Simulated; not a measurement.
## PbO2 (PbO2, Fm-3m): phonons and vibrational spectra

Aim: the vibrations of PbO2 (PbO2, Fm-3m), their spectra, and whether the structure is stable.

Calculated with an electronic-structure code; DFT PBEsol, scalar-relativistic, plane waves, PAW; PAW set soft_1.

The database entry behind the starting cell lists a pressure of 16.0 GPa, so it need not match the best structure at ambient conditions.

## Step 1: The starting structure

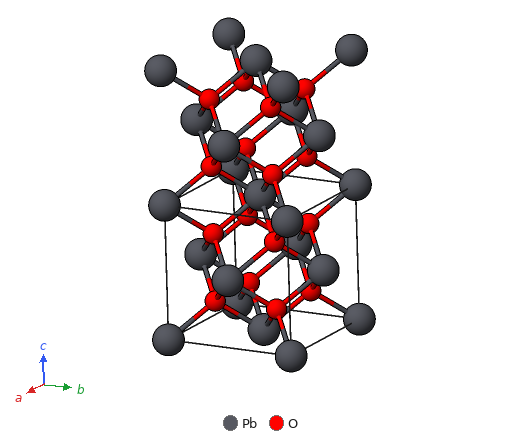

Start, viewed slightly off an axis; lead dark grey, oxygen red. 1×1×2 cells are drawn. This picture shows the conventional cell, with its axes. Some periodic images of atoms are drawn too.

## Step 2: Rough relaxation

The start is far from rest, so a relaxation with loose tolerances brings it close first.

Input file input.yaml:

```yaml
crystal:
  lattice:
    - [0.0, 2.57, 2.57]
    - [2.57, 0.0, 2.57]
    - [2.57, 2.57, 0.0]
  atoms:
    - { symbol: Pb, position: [0.0, 0.0, 0.0] }
    - { symbol: O, position: [0.25, 0.25, 0.25] }
    - { symbol: O, position: [0.75, 0.75, 0.75] }
kpoints:
  mp_grid: { grid: [6, 6, 6] }
hamiltonian:
  xc: pbesol
  pseudopotentials: { kind: paw, paw: { folder: soft_1 }, xc_functional: pbe }
scf:
  occupations: { method: gaussian, width: 0.1 }
output:
  forces: true
  stress: true
  eigenvalues: true
relax:
  adjacent_minimum: "off"
  f_tol: 0.05
  max_steps: 80
  cell: { stress_tol: 0.5 }
```

Launch:

```bash
$ dft run input.yaml --threads 4 --pin off --max-ram 10240MiB --backend cpu --events-out ev --progress --plain --runs-dir out
```

Numbers of over 12 decimals in the logs are rounded to 6 here.

Output:

```text
The last accepted step is kept in <dir> (removed where the run ends without a failure and the disk answers)
Engine: dft, aarch64-unknown-linux-gnu
Pseudopotentials: kind: paw
Pseudopotential: Pb, paw, valence charge 14, recommended cutoff 420 eV (normal), soft_1/Pb.paw
Pseudopotential: O, paw, valence charge 6, recommended cutoff 420 eV (normal), soft_1/O.paw
Functional definition: PBEsol
[...]
--- Relaxed structure (4 steps of the walk, 4 accepted, 2 SCFs on fresh bases) ---
  F+E_penalty+E_count = -12876.11185139 eV   max|allowed force component| = 1.079e-16 eV/Å   (the final SCF, on the basis selected at the relaxed cell)
  cell:  # Å, volume = 37.7714 Å³
    - [0, 2.663040, 2.663040]
    - [2.663040, 0, 2.663040]
    - [2.663040, 2.663040, 0]
  atoms:
    - { symbol: Pb, position: [0, 0, 0] }
    - { symbol: O, position: [0.25, 0.25, 0.25] }
    - { symbol: O, position: [0.75, 0.75, 0.75] }
[key lines of the parts left out:]
SCF converged after 4 iterations
Free energy (F): -12876.111851 eV
Fermi energy:    10.460630 eV
P = ⅓ Tr σ = 0.0295 GPa (0.295 kbar)
```

The job ended after 2 s (4 threads of Arm Neoverse V1, shared host; peak memory 0.29 GiB; 6 s of CPU time).

The steps of the relaxation:

```csv
step,energy less that of the first step (eV),largest force component (eV/Å),pressure (GPa),volume (Å³)
1,0.0000,0.0000,21.65,33.95
2,-0.2114,0.0000,-1.44,37.93
3,-0.2136,0.0000,-0.24,37.65
4*,-0.2324,0.0000,0.52,37.65
5,-0.2323,0.0000,0.03,37.77
6*,-0.2325,0.0000,0.03,37.77
```

Relaxation steps marked * repeat the geometry before them on a plane-wave basis chosen anew for their cell, so energy and pressure can jump there.

Forces are held to the 48 operations that the run works with; a distortion that breaks them can't arise in this run.

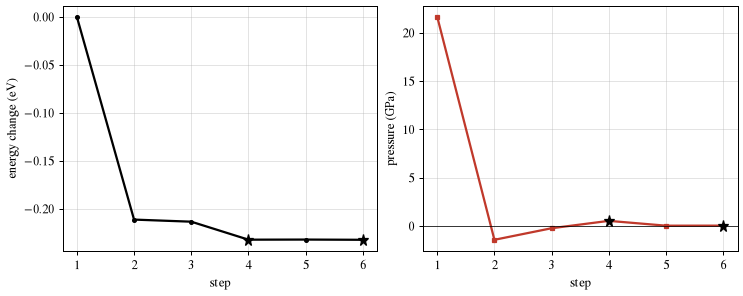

Energy and pressure along the relaxation. Stars mark steps on a basis chosen anew.

```csv
"conventional cell, symmetrised",before,after,change
a (Å),5.140,5.326,+3.6 %
b (Å),5.140,5.326,+3.6 %
c (Å),5.140,5.326,+3.6 %
volume (Å³/atom),11.32,12.59,+11.3 %
```

Final coordinates:

```cif
data_structure
_symmetry_space_group_name_H-M 'P 1'
_symmetry_Int_Tables_number 1
_cell_length_a 3.7661
_cell_length_b 3.7661
_cell_length_c 3.7661
_cell_angle_alpha 60.000
_cell_angle_beta 60.000
_cell_angle_gamma 60.000
_cell_volume 37.77
loop_
_atom_site_label
_atom_site_type_symbol
_atom_site_fract_x
_atom_site_fract_y
_atom_site_fract_z
_atom_site_occupancy
Pb1 Pb 0.00000 0.00000 0.00000 1
O2 O 0.25000 0.25000 0.25000 1
O3 O 0.75000 0.75000 0.75000 1
```

This step gave:

```
pressure          : 0.02951 GPa
volume per atom   : 12.59 Å³
gap on the k-mesh : 0 eV
```

In this step the volume went from 11.32 to 12.59 Å³/atom.

## Step 3: Bringing the structure to rest

The cell and atoms are relaxed, since residual forces and stress would shift the frequencies.

input.yaml, the sections that differ from step 2:

```yaml
crystal:
  lattice:
    - [0.0, 2.6630401718, 2.6630401718]
    - [2.6630401718, 0.0, 2.6630401718]
    - [2.6630401718, 2.6630401718, 0.0]
  atoms:
    - { symbol: Pb, position: [0.0, 0.0, 0.0] }
    - { symbol: O, position: [0.25, 0.25, 0.25] }
    - { symbol: O, position: [0.75, 0.75, 0.75] }
kpoints:
  mp_grid: { grid: [14, 14, 14] }
relax:
  adjacent_minimum: "off"
  f_tol: 0.005
  max_steps: 80
  cell: { stress_tol: 0.05 }
# hamiltonian, scf, output: as in step 2
```

Output:

```text
[...]
Crystal: 3 atoms, lattice volume = 37.771 Å³
Basis set: ecut = 420 eV, 725 PW (Γ), exchange–correlation on 54×54×54 points (8 copies of the dense FFT grid, shifted against one another)
Bands: 17, of which v1, the nominal top of the filled ones, is band 13 counted from 1 (12 counted from 0)
Symmetry: 48 space group operations
[...]
k-points: 104 of 2744
[...]
k-point 103: bands = [... 9 lower, 7.1281, 8.1009, 9.8973, 10.3465, 12.7413, 18.6019, 19.3485, 19.5633]
--- Relaxed structure (2 steps of the walk, 2 accepted, 1 SCFs on fresh bases) ---
[...]
cell:  # Å, volume = 37.8438 Å³
    - [0, 2.664742, 2.664742]
    - [2.664742, 0, 2.664742]
    - [2.664742, 2.664742, 0]
  atoms:
    - { symbol: Pb, position: [0, 0, 0] }
    - { symbol: O, position: [0.250000, 0.250000, 0.250000] }
    - { symbol: O, position: [0.750000, 0.750000, 0.750000] }
[key lines of the parts left out:]
SCF converged after 5 iterations
Free energy (F): -12876.111715 eV
Fermi energy:    10.336786 eV
P = ⅓ Tr σ = -0.0395 GPa (-0.395 kbar)
```

Wall time 3.7 s (4 threads); peak memory 0.37 GiB; 14 s of CPU time.

Little changed from the start: no atom moved by 0.005 Å and no cell edge by 0.1 %.

This step gave:

| Quantity | Value |
| --- | --- |
| pressure | -0.03951 GPa |
| volume per atom | 12.61 Å³ |

In this step the volume went from 12.59 to 12.61 Å³/atom.

## Step 4: Relaxing to small forces for the phonons

Phonons need a cell at rest on their own settings, so the relaxation is repeated with tight tolerances on forces and stress on the k mesh and occupations of the first response run.

input.yaml, the sections that differ from step 3:

```yaml
crystal:
  lattice:
    - [0.0, 2.6647415015, 2.6647415015]
    - [2.6647415015, 0.0, 2.6647415015]
    - [2.6647415015, 2.6647415015, 0.0]
  atoms:
    - { symbol: Pb, position: [0.0, 0.0, 0.0] }
    - { symbol: O, position: [0.25, 0.25, 0.25] }
    - { symbol: O, position: [0.75, 0.75, 0.75] }
kpoints:
  mp_grid: { grid: [16, 16, 16] }
scf:
  occupations: { method: methfessel_paxton, width: 0.2 }
relax:
  adjacent_minimum: "off"
  f_tol: 0.001
  max_steps: 60
  cell: { stress_tol: 0.01 }
# hamiltonian, output: as in step 3
```

Output:

```text
[...]
Crystal: 3 atoms, lattice volume = 37.844 Å³
Basis set: ecut = 420 eV, 725 PW (Γ), exchange–correlation on 54×54×54 points (8 copies of the dense FFT grid, shifted against one another)
Bands: 17, of which v1, the nominal top of the filled ones, is band 13 counted from 1 (12 counted from 0)
Symmetry: 48 space group operations
[...]
k-points: 145 of 4096
[...]
k-point 144: bands = [... 9 lower, 7.6072, 7.6072, 9.8958, 10.3560, 12.7806, 19.0910, 19.0910, 19.3383]
--- Relaxed structure (2 steps of the walk, 2 accepted, 1 SCFs on fresh bases) ---
[...]
cell:  # Å, volume = 37.8316 Å³
    - [0, 2.664455, 2.664455]
    - [2.664455, 0, 2.664455]
    - [2.664455, 2.664455, 0]
  atoms:
    - { symbol: Pb, position: [0, 0, 0] }
    - { symbol: O, position: [0.250000, 0.250000, 0.250000] }
    - { symbol: O, position: [0.750000, 0.750000, 0.750000] }
[key lines of the parts left out:]
SCF converged after 6 iterations
Free energy (F): -12876.109668 eV
Fermi energy:    10.316335 eV
P = ⅓ Tr σ = 0.0070 GPa (0.070 kbar)
```

Elapsed: 5.2 s, on 4 threads; peak memory 0.39 GiB.

Little changed from the start: no atom moved by 0.005 Å and no cell edge by 0.1 %.

Numbers from this step:

| Property | Result |
| --- | --- |
| pressure | 0.006974 GPa |

The forces vanish by symmetry and the pressure is 0.007 GPa, within the tolerances set. The cell now holds 12.61 Å³/atom.

## Step 5: Linear response at the zone centre

The zone centre comes first: it holds the modes that light can see, as far as symmetry allows. No field response is asked, since the mesh shows no gap.

input.yaml, the sections that differ from step 4:

```yaml
crystal:
  lattice:
    - [0.0, 2.6644545098, 2.6644545098]
    - [2.6644545098, 0.0, 2.6644545098]
    - [2.6644545098, 2.6644545098, 0.0]
  atoms:
    - { symbol: Pb, position: [0.0, 0.0, 0.0] }
    - { symbol: O, position: [0.25, 0.25, 0.25] }
    - { symbol: O, position: [0.75, 0.75, 0.75] }
output:
  eigenvalues: true
phonons:
  method: dfpt
# kpoints, hamiltonian, scf: as in step 4
# relax: removed
```

Output:

```text
zone centre: on kpoints.mp_grid the ground state, and the responses unless they are solved on pairs of k-points, stand on 349 of the mesh's 4096 k-points, reduced under 8 symmetry operations, with k and −k counted as one. Each operation leaves every solved displacement unchanged or reverses it
[...]
Crystal: 3 atoms, lattice volume = 37.832 Å³
Basis set: ecut = 420 eV, 725 PW (Γ), exchange–correlation on 54×54×54 points (8 copies of the dense FFT grid, shifted against one another)
Bands: 17, of which v1, the nominal top of the filled ones, is band 13 counted from 1 (12 counted from 0)
Symmetry: 48 space group operations
k-points: 349 of 4096 (irreducible under 8 space group operations, time reversal used)
[...]
SCF iter   1: F=—  HF=-12876.463704 eV  |F-HF|=—  |Δ(HF+E_count)|=         —  Δρ=6.71e-2  dr2=1.49e0  ethr=3.10e-3  ⟨swp⟩=6.0  Hψ=31046  notcnv=0
[...]
SCF iter  11: F=-12876.109668 eV  HF=-12876.109668 eV  |F-HF|=5.46e-12  |Δ(HF+E_count)|=  1.55e-10  S|Δr|=    0.00e0  Δρ=9.33e-8  dr2=1.75e-12  ethr=1.00e-12  ⟨swp⟩=8.6  Hψ=34810  notcnv=0
SCF 1 converged in 11 iterations: F = -12876.109668 eV  dr2 = 1.75e-12
[...]
DFPT response loops at Γ: preconditioner auto → Kerker (q_TF=auto, 2.563 Å⁻¹) (partly filled bands, converged f_vac=0.050); β = 1.00, the filter's whole step (`scf.mixing.beta` (0.50) is not read by the response loops under this deck's `scf.mixing.preconditioner`; to damp them name `kerker` or `kerker_dos`, under which they read `scf.mixing.beta`, and type it under 1.00, their step now; both keys bind the ground state too); Broyden in place of MSR1
SCF converged after 11 iterations
[...]
Free energy (F): -12876.109668 eV
[...]
Internal energy: -12876.113667 eV  (E = F + TS)
E sigma→0 (E₀):  -12876.110668 eV
Entropy (-TS):   0.003999 eV (1.333 meV/atom)
Fermi energy:    10.316335 eV
[...]
--- Band table (eV; the first three rows and the last of 349) ---
  k-point 0: bands = [... 9 lower, 8.2828, 8.2828, 9.0344, 9.0344, 9.0344, 17.3128, 17.3128, 17.3128]
  k-point 1: bands = [... 9 lower, 8.2418, 8.2418, 9.0304, 9.0304, 9.5626, 17.2046, 17.4013, 17.4013]
  k-point 2: bands = [... 9 lower, 8.1294, 8.1294, 9.0162, 9.0162, 10.3742, 16.9998, 17.6569, 17.6569]
  k-point 348: bands = [... 9 lower, 7.6072, 7.6072, 9.8958, 10.3560, 12.7806, 19.0910, 19.0910, 19.3383]
--- Phonons (Γ-DFPT): 2 representative perturbations + reference, on 349 of 4096 k-points (Σ response iterations 7) ---
  k mesh reduced under 8 symmetry operations, with k and −k counted as one. Each operation leaves every solved displacement unchanged or reverses it
  ASR residual: 2.789e-5 → 0.000e0 eV/Å²; symmetrization residual: 3.011e-6 eV/Å²
  ASR residual per site (eV/Å²): 4.82e-6 2.79e-5 2.79e-5
  Γ frequencies (cm⁻¹): 0.00 0.00 0.00 263.89 263.89 263.89 431.57 431.57 431.57
  non-analytic LO–TO correction: not included (Born effective charges unavailable; polar crystals: no LO–TO splitting at Γ)
```

Elapsed: 20 s, on 4 threads; peak memory 0.91 GiB; 74 s of CPU time.

Numbers from this step:

- sum-rule residual before enforcement: 2.79e-5 eV/Å²
- point group: m-3m
- highest optical mode at the zone centre (no LO-TO term): 431.6 cm⁻¹
- lowest optical zone-centre mode: 263.9 cm⁻¹

Patterns of degenerate modes are one choice out of their space. The modes at Γ (shares of kinetic energy by element, %):

```csv
mode,frequency (cm⁻¹),symmetry,Pb %,O %
1,0.0,acoustic,87,13
2,0.0,acoustic,87,13
3,0.0,acoustic,87,13
4,263.9,T1u,13,87
5,263.9,T1u,13,87
6,263.9,T1u,13,87
7,431.6,T2g,0,100
8,431.6,T2g,0,100
9,431.6,T2g,0,100
```

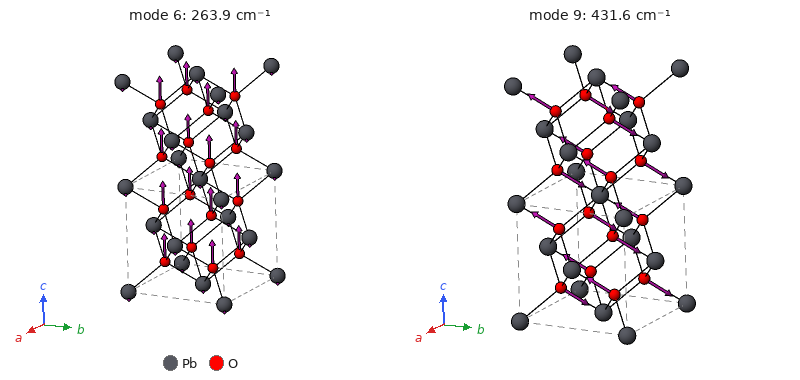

Displacement patterns of modes 6 and 9 at Γ; arrows are exaggerated. 1×1×2 conventional cells are drawn. Some periodic images of atoms are drawn too.

Before it was imposed, the acoustic sum rule was missed by 2.8e-5 eV/Å². Small misses are needed for a sound result but don't prove that mesh and cutoff are converged. The lowest optical mode is real, 264 cm⁻¹.

(Part 1 of 2 ends here.)

[Logs are printed without paths, hosts, clocks, repeated set-up lines and the standing remarks that a program may print on its own settings, such as how far it seeks lower states.]

[Hosts, paths, dates, database ids (printed as entryN), source tags and the programs' standing remarks are cut or masked in the printed files.]
